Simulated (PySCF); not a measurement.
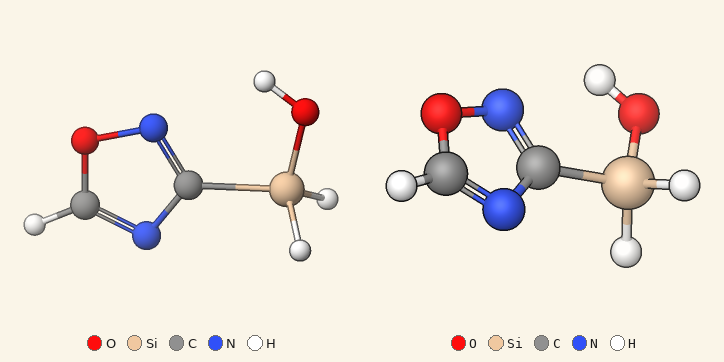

Two views of one molecule.

The computed structure is the end point of a PBE0-D3(BJ)/def2-SVP optimisation. No frequency run is at hand to confirm it as a minimum.

Describe the molecule.

The molecule is C2H4N2O2Si. As SMILES it reads `O[SiH2]c1ncon1`. Independent rings (smallest set): 1 of 5 members, 1 of them aromatic. Among its groups: Si–H bond, Si–O bond. The point group is Cs. Coordination: 2 O bent; 1 Si tetrahedral; 2 C trigonal planar; 2 N bent.

More results for the same structure follow; atom numbers are the same in all pictures, views and colours differ.

### Shape

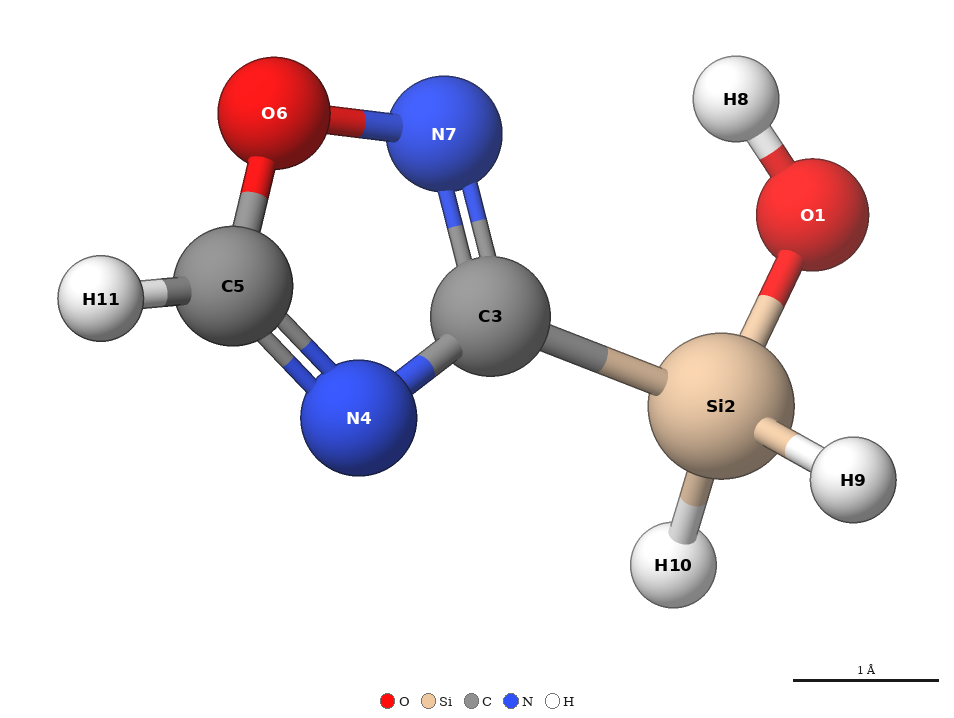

Atoms carry their numbers in the input. No frequency run is at hand to confirm it as a minimum.

Give these bond angles: Si2–O1–H8, O1–Si2–C3, O1–Si2–H9, C3–Si2–H9, Si2–C3–N4, Si2–C3–N7, N4–C3–N7, C3–N4–C5, N4–C5–O6, N4–C5–H11, O6–C5–H11, C5–O6–N7, C3–N7–O6.

```
    angle  degrees
Si2–O1–H8    113.5
O1–Si2–C3    105.1
O1–Si2–H9    112.0
C3–Si2–H9    108.9
Si2–C3–N4    128.7
Si2–C3–N7    118.1
 N4–C3–N7    113.2
 C3–N4–C5    102.0
 N4–C5–O6    113.9
N4–C5–H11    128.9
O6–C5–H11    117.2
 C5–O6–N7    106.4
 C3–N7–O6    104.6
```

### Core levels

No frequency run is at hand to confirm it as a minimum. Level of theory: delta-SCF UKS SCAN, pcX-1 on the ionised atom, pcseg-1 elsewhere, spin-free X2C (PySCF 2.14.0).

Give the core-electron binding energies (to vacuum; p and d levels without spin–orbit splitting) of O1 1s, Si2 1s, Si2 2p, C3 1s, N4 1s, C5 1s, O6 1s, N7 1s.

```
atom  level  binding energy (eV)
  O1     1s                538.8
 Si2     1s               1848.0
 Si2     2p                108.4
  C3     1s                292.4
  N4     1s                405.9
  C5     1s                294.0
  O6     1s                541.3
  N7     1s                406.8
```

### NMR shielding

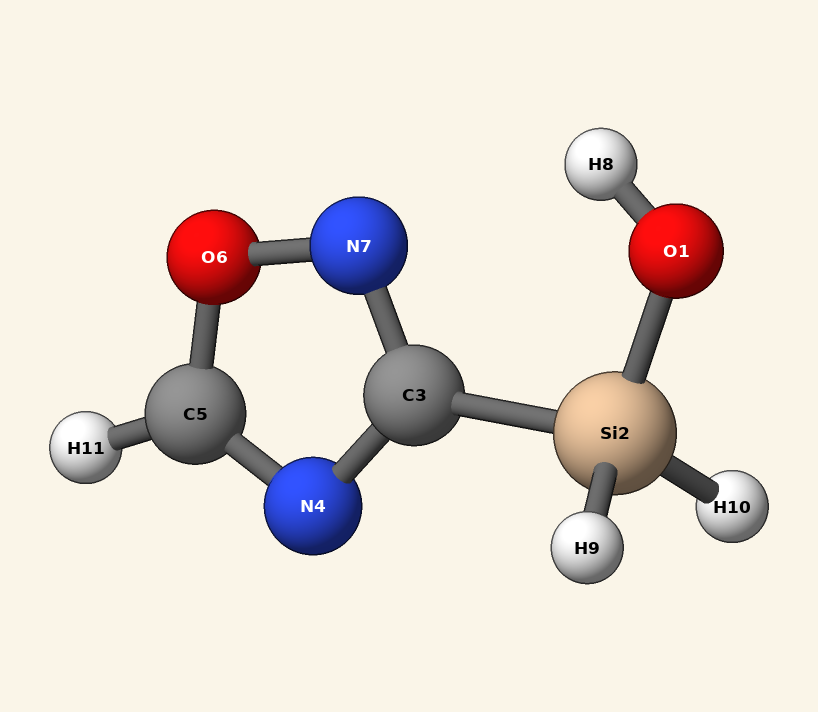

No frequency run is at hand to confirm it as a minimum. Properties computed with GIAO PBE0/6-31G* NMR shielding, non-relativistic, gas phase (PySCF 2.14.0). Principal shieldings σ11 ≤ σ22 ≤ σ33, span Ω = σ33 − σ11, skew κ = 3(σiso − σ22)/Ω.

Give the shielding tensors of the N atoms.

| atom | σ11 | σ22 | σ33 | σiso | Ω | κ |
| --- | --- | --- | --- | --- | --- | --- |
| N4 | −155.1 | −40.0 | 231.2 | 12.0 | 386.3 | 0.40 |
| N7 | −292.3 | −94.2 | 94.8 | −97.2 | 387.2 | −0.02 |

Shieldings and span in ppm.

### Ring current

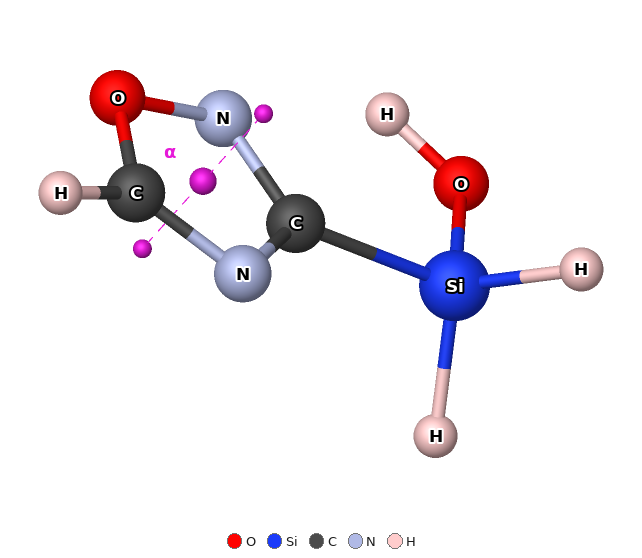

The small points mark where nucleus-independent chemical shifts (NICS) were computed: at the centre of each lettered ring and 1 Å above and below it. No frequency run is at hand to confirm it as a minimum. Properties computed with GIAO PBE0/IGLO-III NMR shielding, non-relativistic, gas phase (PySCF 2.14.0).

Give NICS(0), NICS(1) and the out-of-plane component NICS(1)zz for each ring (means of the two sides).

```csv
ring,members,NICS(0),NICS(1),NICS(1)zz
α,C2N2O,−11.4,−10.7,−30.4
```

Values in ppm.

> What do the values say about the ring currents?

Ring α: diatropic, as in an aromatic ring. NICS is one index among several.

Time and hardware: 4 timed runs behind this (inputs of 11 atoms) needed 11 to 60 s of wall time each, on one thread of Arm Neoverse V1. Of these: PBE0/6-31G* NMR shielding, 11 s; PBE0/IGLO-III NMR shielding, 47 s; PBE0-D3(BJ)/def2-SVP geometry optimisation, 60 s. The times give a sense of scale, and aren't a controlled comparison. The hosts were shared, so the times are rough.
